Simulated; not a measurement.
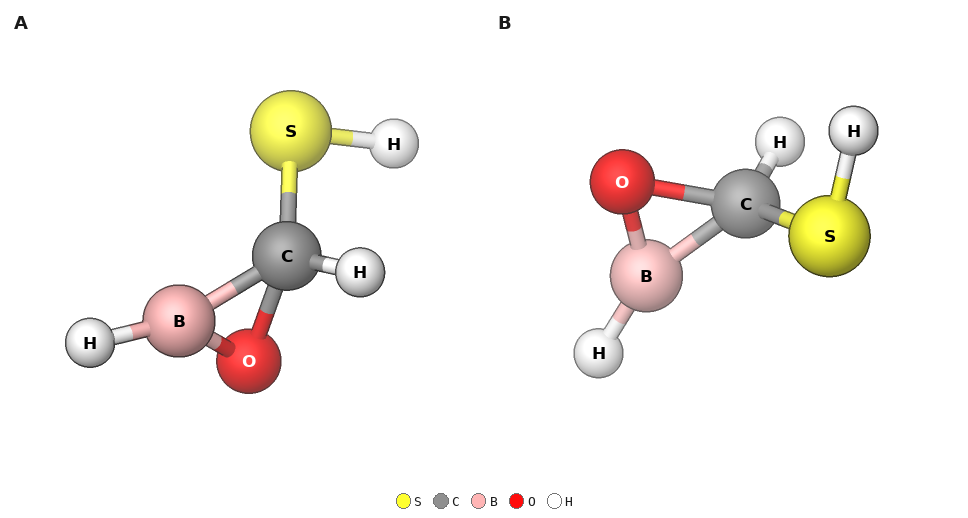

Depth is shown by fading: the farther an atom, the more it takes the colour of the background. Computed geometry: PBE0-D4/def2-TZVP optimisation. No frequency run is at hand to confirm it as a minimum.

Question: Can A be turned into B by a rotation alone?

Answer: Yes. They are the same structure, CH3BOS (S[C@H]1BO1), seen from two directions: a rotation takes one into the other. The geometry is chiral (C1), so its mirror image would differ.

The PBE0-D4/def2-TZVP relaxation behind this (7 atoms in its input) needed 20 s on 2 threads of Intel Xeon 6975P-C. The host was shared with other jobs. The program was a development build.
